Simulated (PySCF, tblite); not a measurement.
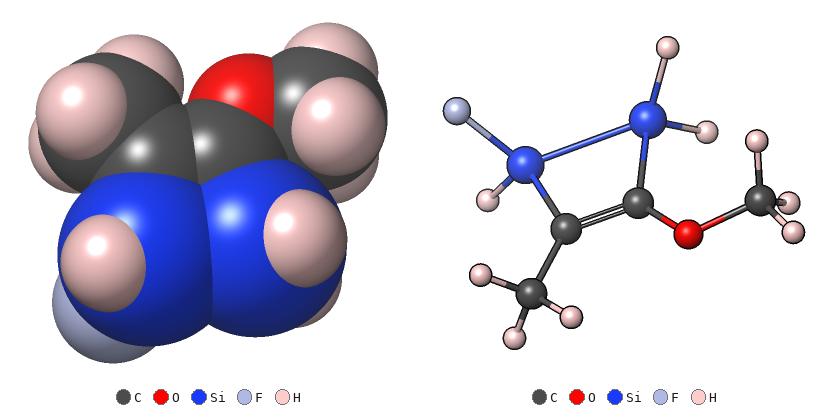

The same structure drawn twice, from different directions.

The computed structure is the end point of a GFN2-xTB optimisation. A GFN2-xTB frequency run at this geometry shows a minimum.

Identify the structure.

It has 17 atoms: 4 carbon, 9 hydrogen, 1 fluorine, 1 oxygen and 2 silicon (C₄H₉FOSi₂). SMILES: `COC1=C(C)[Si@@H](F)[SiH2]1`. Independent rings (smallest set): 1 of 4 members. Among its groups: ether, alkene, Si–H bond. This geometry has C1 symmetry. Coordination, clear cases only: 2 C tetrahedral; 1 O bent; 2 C trigonal planar.

More results for the same structure follow; atom numbers are the same in all pictures, views and colours differ.

### Shape

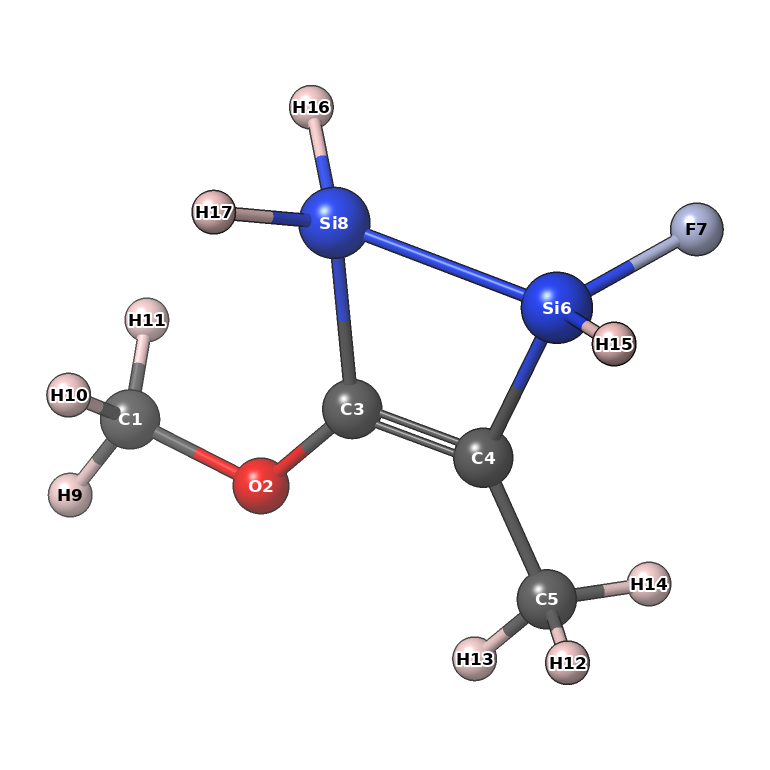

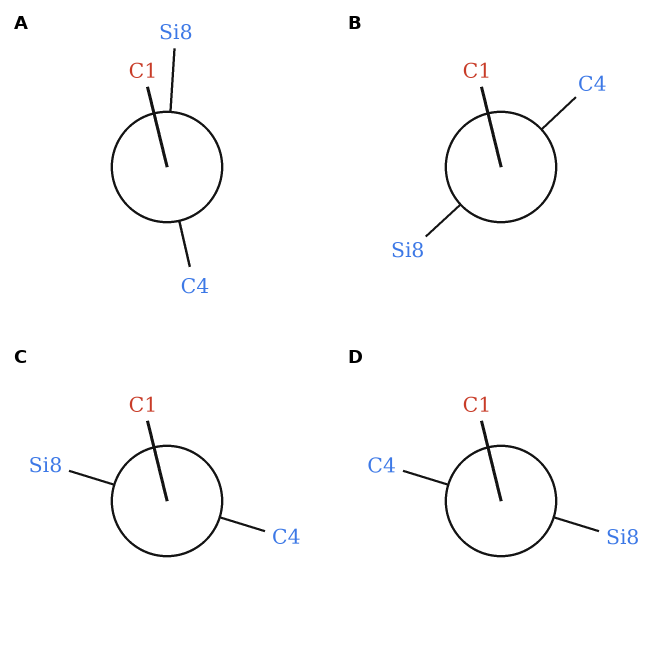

Atoms fade into the background with distance from the viewer. Bonds that would overlap in a projection are set slightly apart. A GFN2-xTB frequency run at this geometry shows a minimum.

Which Newman projection shows the view along O2–C3, with O2 in front?

Answer. A. The torsion angle C1–O2–C3–Si8 is 1°, synperiplanar (eclipsed).

### Excitation

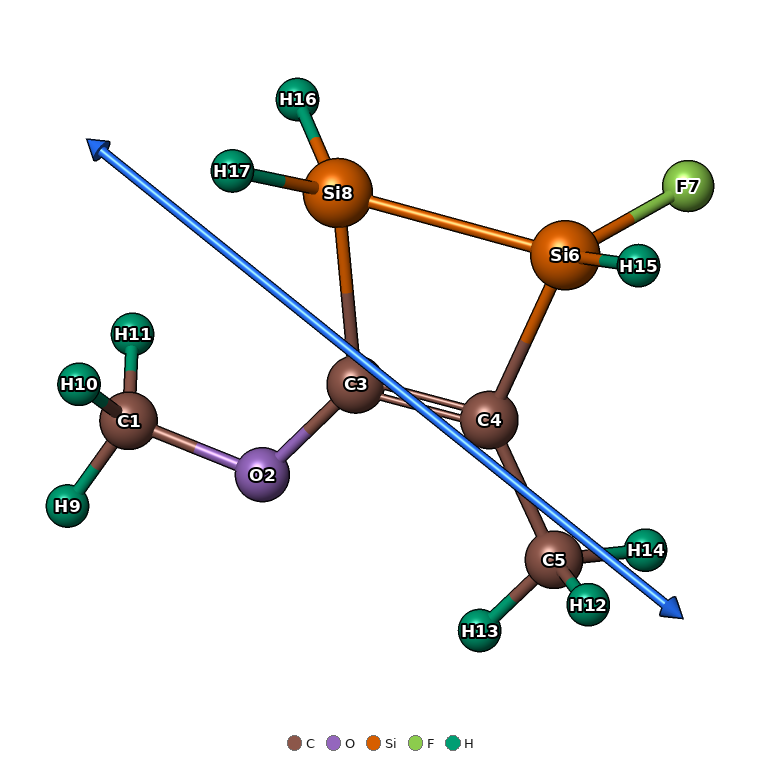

The double arrow shows the direction of the transition dipole to excited singlet state 7 (its length means nothing). A GFN2-xTB frequency run at this geometry shows a minimum. Properties computed with TDDFT PBE0/def2-SVPD, vertical, gas phase, core orbitals frozen in the response (PySCF 2.14.0).

Give its energy, strength and character.

Answer. 6.49 eV (191 nm), oscillator strength 0.097, of mixed character, with the largest part HOMO−1 → LUMO+1 (weight 0.32); transition dipole 1.98 D.

### Quadrupole coupling

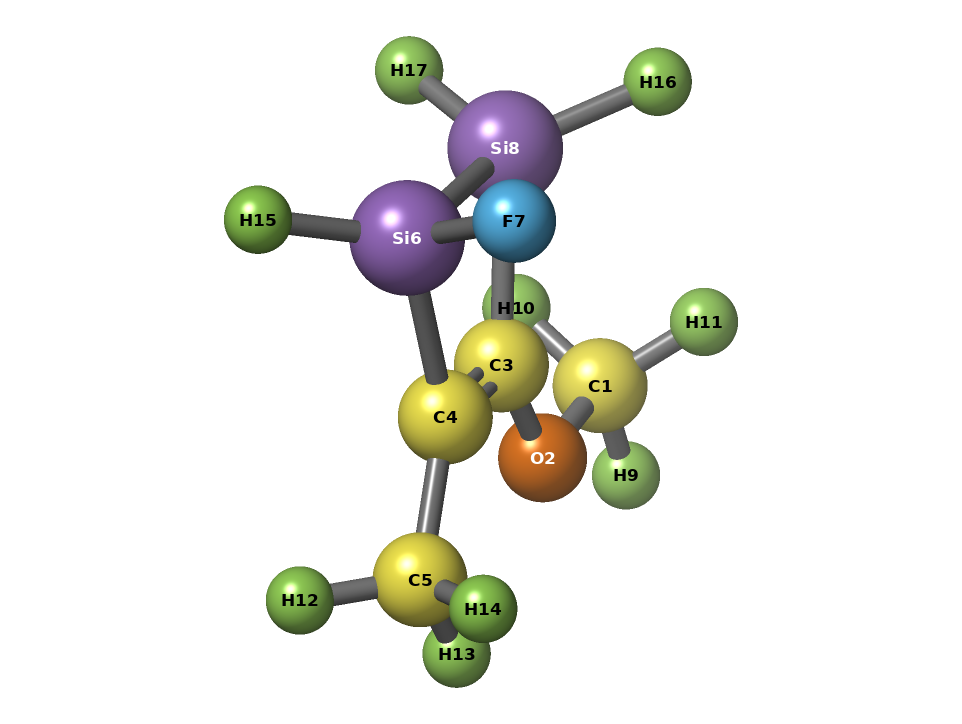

A GFN2-xTB frequency run at this geometry shows a minimum. Electric field gradients from the ground-state density, PBE0/pcSseg-1 (PySCF 2.14.0), non-relativistic apart from any core potentials.

Give the largest field-gradient component, the quadrupole coupling constant and the asymmetry for 17O at O2 (Q = −25.6 mb).

```json
{"atom": "O2", "V_zz (a.u.)": "1.845", "e²qQ/h (MHz)": "−11.10", "η": "0.68"}
```

### Polarisability

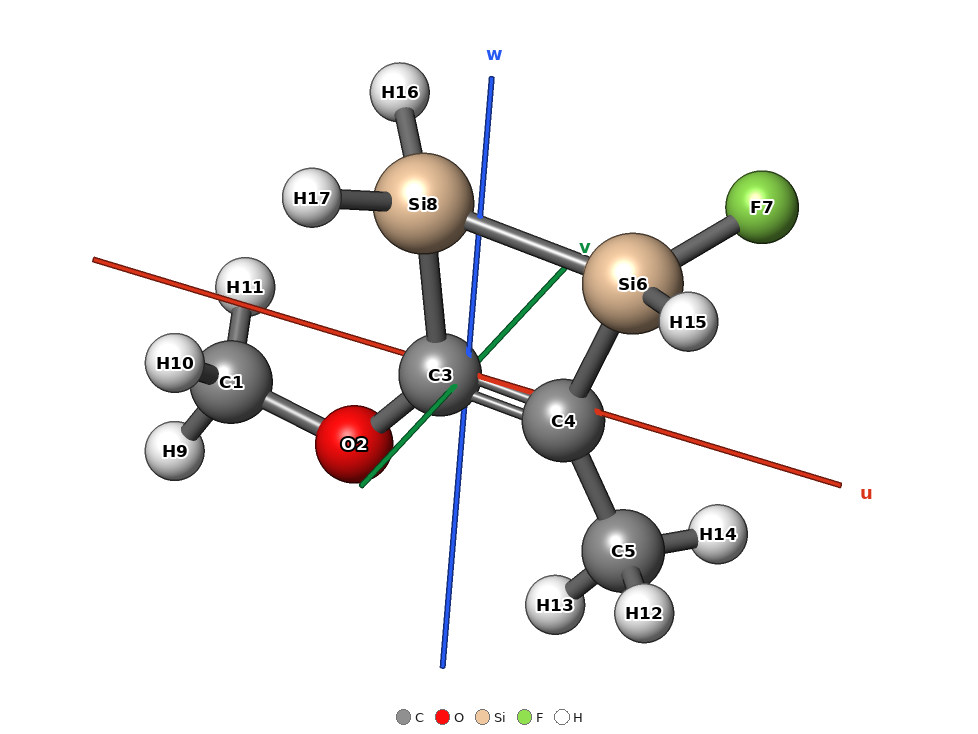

The lines u, v and w are the principal axes of the static dipole polarisability. A GFN2-xTB frequency run at this geometry shows a minimum. Computed with PBE0/def2-SVPD (PySCF 2.14.0).

Along which axis is the molecule most polarisable, and along which least?

Answer. Most along u (nearly parallel to the C3–C4 bond), least along v.

Give the three principal values.

Answer. u 130.7, v 78.7, w 110.2 bohr³; mean 106.5, anisotropy 45.4 bohr³.

The geometry is semi-empirical. Around Si such bond lengths and angles can be off by a tenth of an ångström or more and by several degrees, and values that hang on the shape move with them.

Wall-clock times with 17 atoms in the input: PBE0/pcSseg-1 NMR shielding in PySCF, 57 s; TDDFT PBE0/def2-SVPD in PySCF, 1.9 min. They ran on one thread of Arm Neoverse N1. The hosts were shared with other jobs.
